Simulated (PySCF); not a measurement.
**Run report: C₂H₉NSi, spin–spin coupling calculation**

- system: C₂H₉NSi, SMILES CN[SiH2]C
- method: PBE0/cc-pVTZ indirect spin-spin coupling, non-relativistic, gas phase (PySCF 2.14.0)

The run did not end well. The geometry comes from this level: GFN2-xTB.

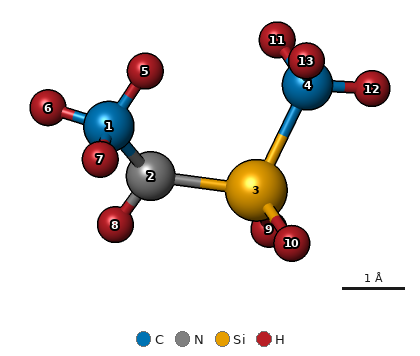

*The structure (ball-and-stick view, seen at a tilt; atoms are numbered from 1 in the order of the input).*

**Input file**
```
{"job": {"kind": "j", "xc": "PBE0", "basis": "cc-pVTZ", "scf": {"diis": false, "max_cycle": 83}}, "charge": 0, "multiplicity": 1}
C      1.725529     0.425592     0.255888
N      0.885777    -0.749257     0.295672
Si    -0.667799    -0.862514    -0.440440
C     -1.672241     0.660787     0.074934
H      1.102220     1.309120     0.371104
H      2.444214     0.398819     1.077696
H      2.282469     0.518533    -0.684086
H      1.441357    -1.591721     0.299709
H     -1.215042    -2.105817     0.107901
H     -0.669974    -0.926814    -1.916299
H     -1.575492     0.859497     1.137998
H     -2.726280     0.511353    -0.137650
H     -1.359126     1.552910    -0.460155
```

The first line tells a small driver script what to run in PySCF; the rest is the geometry in Å.

Launch command:
```bash
OMP_NUM_THREADS=1 python <driver script> task.json out
```

**The program's output**
```
final grid: 93688 points
cycle   1  E = -425.6118855878  dE =  9.872e-02  |g| = 4.681e-01  |ddm| = 6.668e+00
cycle   2  E = -425.5803080451  dE =  3.158e-02  |g| = 5.988e-01  |ddm| = 1.659e+00
cycle   3  E = -425.5130062070  dE =  6.730e-02  |g| = 8.472e-01  |ddm| = 2.073e+00
cycle   4  E = -425.3239448667  dE =  1.891e-01  |g| = 1.197e+00  |ddm| = 2.981e+00
cycle   5  E = -425.0232137843  dE =  3.007e-01  |g| = 1.813e+00  |ddm| = 4.130e+00
cycle   6  E = -423.3646182415  dE =  1.659e+00  |g| = 2.699e+00  |ddm| = 1.408e+01
cycle   7  E = -417.8359365393  dE =  5.529e+00  |g| = 5.590e+00  |ddm| = 1.708e+01
cycle   8  E = -390.9478048867  dE =  2.689e+01  |g| = 5.816e+00  |ddm| = 4.230e+01
cycle   9  E = -358.3847907664  dE =  3.256e+01  |g| = 1.387e+01  |ddm| = 5.196e+01
cycle  10  E = -342.6733587872  dE =  1.571e+01  |g| = 1.396e+01  |ddm| = 4.590e+01
[... 63 cycles left out ...]
cycle  74  E = -278.7680952415  dE = -1.414e+02  |g| = 1.472e+01  |ddm| = 1.582e+02
cycle  75  E = -137.3972511056  dE =  1.414e+02  |g| = 2.405e+01  |ddm| = 1.582e+02
cycle  76  E = -278.7680952415  dE = -1.414e+02  |g| = 1.472e+01  |ddm| = 1.582e+02
cycle  77  E = -137.3972511056  dE =  1.414e+02  |g| = 2.405e+01  |ddm| = 1.582e+02
cycle  78  E = -278.7680952415  dE = -1.414e+02  |g| = 1.472e+01  |ddm| = 1.582e+02
cycle  79  E = -137.3972511056  dE =  1.414e+02  |g| = 2.405e+01  |ddm| = 1.582e+02
cycle  80  E = -278.7680952415  dE = -1.414e+02  |g| = 1.472e+01  |ddm| = 1.582e+02
cycle  81  E = -137.3972511056  dE =  1.414e+02  |g| = 2.405e+01  |ddm| = 1.582e+02
cycle  82  E = -278.7680952415  dE = -1.414e+02  |g| = 1.472e+01  |ddm| = 1.582e+02
cycle  83  E = -137.3972511056  dE =  1.414e+02  |g| = 2.405e+01  |ddm| = 1.582e+02
SCF not converged, last energy = -137.3972511056
```

**What the run reported**

```json
{"quantity": "outcome", "value": "not converged"}
{"quantity": "total energy", "value": "−137.397251 hartree"}
{"quantity": "HOMO", "value": "−53.95 eV"}
{"quantity": "LUMO", "value": "−50.57 eV"}
{"quantity": "dipole moment", "value": "322.42 D"}
{"quantity": "hardware", "value": "1 CPU thread, shared host"}
{"quantity": "wall time", "value": "77 s"}
{"quantity": "peak memory", "value": "0.79 GiB"}
```

**Diagnosis**

Some settings of this run were drawn to be unusual or wrong. The run did not converge. At least one of its steps failed, so the values that rest on that step are not results.

Hardware: one thread of Arm Neoverse V2. The machine was shared with other jobs.
